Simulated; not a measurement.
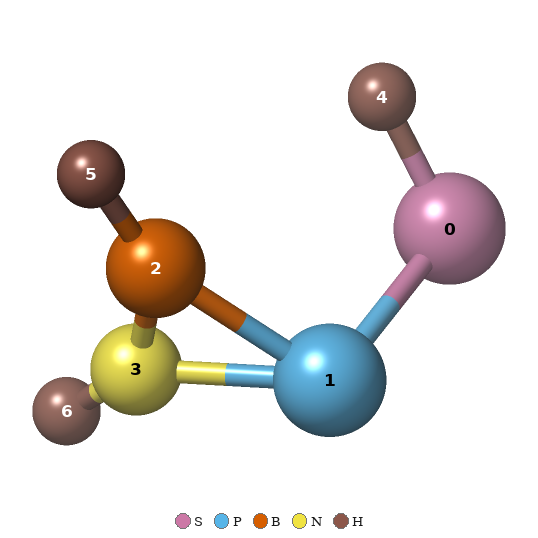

Starting geometry of the run. Atoms are numbered from 0, in the order of the input.

The calculation was set up as follows.

```yaml
crystal:
  periodic: [false, false, false]
  atoms:
    - {symbol: S, position_ang: [-1.893538, -0.219042, -1.105436]}
    - {symbol: P, position_ang: [0.210700, 0.111885, -1.291516]}
    - {symbol: B, position_ang: [0.768174, 0.600008, 0.457367]}
    - {symbol: N, position_ang: [0.966572, -0.684979, 0.085403]}
    - {symbol: H, position_ang: [-2.112298, 0.395327, 0.070081]}
    - {symbol: H, position_ang: [0.883191, 1.341709, 1.372995]}
    - {symbol: H, position_ang: [1.238500, -1.612908, 0.365305]}
basis:
  gaussian: {orbitals: def2-SVP}
hamiltonian: {xc: {name: PBE}}
md: {timestep: 1 fs, n_steps: 20, ensemble: nvt_langevin, temperature: 500, initial_velocities: maxwell_boltzmann, friction: 0.01, seed: 880}
```

It was started with:

```sh
dft run in.yaml --threads 2 --pin off --events-out ev --progress --plain --max-ram 4352MiB
```

Result (its end):

```
mean field -22319.54864987 eV, -820.2282841493 hartree, gradient 1.2e-5 eV, S^2 0.000000; 1 other end points of the search recorded, 0 dependent functions left out
the calculation of the forces begins
reference -22319.54868054 eV, -820.2282852763 hartree; 23, 23 occupied and 56, 56 virtual orbitals, 912 factors
md step    20: t =    20.00 fs  T =   325.0 K  F+E_penalty+E_count = -22319.54864987 eV  E_kin = 0.294029 eV  (29 SCF iters)
Total energy: -22319.54868054 eV, -820.2282852763 hartree
Atom 0 at    -1.929005    -0.179675    -1.093860 Å, force    -0.470468    -0.279801     0.100529 eV/Å
Atom 1 at     0.166901     0.197834    -1.318203 Å, force     0.447173     0.470686     0.536633 eV/Å
Atom 2 at     0.725034     0.617025     0.505403 Å, force     0.731864     0.685342     1.469847 eV/Å
Atom 3 at     1.038317    -0.636722     0.039673 Å, force    -0.320901     0.198043    -0.049621 eV/Å
Atom 4 at    -2.107301     0.127646     0.230567 Å, force     0.034069     0.059313    -0.152490 eV/Å
Atom 5 at     0.909992     1.314781     1.636067 Å, force    -0.471779    -1.066547    -1.977671 eV/Å
Atom 6 at     1.364493    -1.581674     0.249254 Å, force     0.050041    -0.067035     0.072772 eV/Å
Dipole moment:     0.209624    -0.228281     0.343205 e Å
```

Self-consistency was reached.

The calculation behind this (7 atoms in its input) needed 21 s on 2 threads of Intel Xeon 6975P-C. The host was shared with other jobs. The program was a development build.
